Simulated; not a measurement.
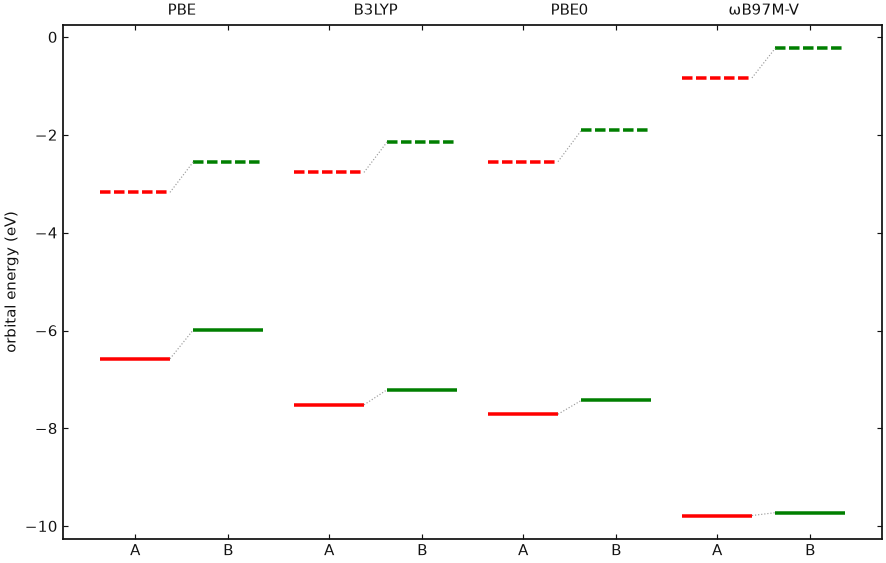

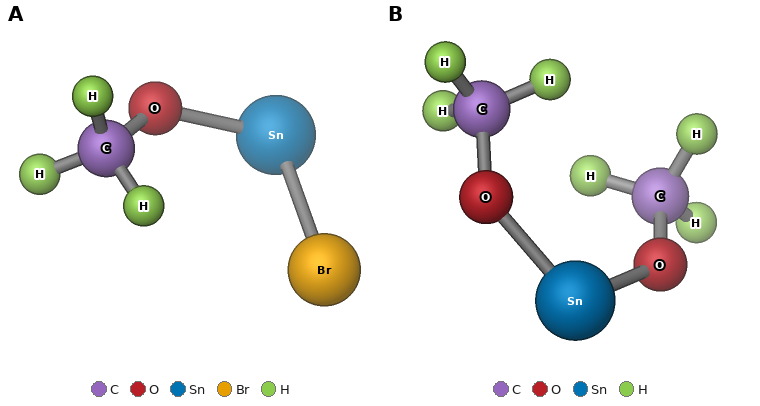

One change: A, CH₃BrOSn (SMILES C[O][Sn][Br]), becomes B, C₂H₆O₂Sn (SMILES C[O][Sn][O]C). Br on Sn is replaced by CH₃O (bound through O). HOMO (solid) and LUMO (dashed) computed in def2-TZVPP at PBE0-D4/def2-TZVP geometries, both minima by their frequencies, gas phase.

> What does the change do to HOMO and LUMO?

PBE: the HOMO rises by 0.59 eV, the LUMO rises by 0.62 eV, and the separation goes from 3.40 to 3.44 eV. B3LYP: the HOMO rises by 0.31 eV, the LUMO rises by 0.63 eV, and the separation goes from 4.75 to 5.07 eV. PBE0: the HOMO rises by 0.28 eV, the LUMO rises by 0.64 eV, and the separation goes from 5.16 to 5.52 eV. ωB97M-V: the HOMO rises by 0.06 eV, the LUMO rises by 0.61 eV, and the separation goes from 8.95 to 9.50 eV.

> Do the functionals agree on the effect?

They agree on the direction for both levels; the HOMO shift lies between 0.06 and 0.59 eV and the LUMO shift between 0.61 and 0.64 eV, while the separations themselves differ by up to 6.1 eV between functionals.

Caveats: core potentials past krypton; spin-orbit coupling is left out, and with Sn it can shift these values; one conformer of each flexible molecule.
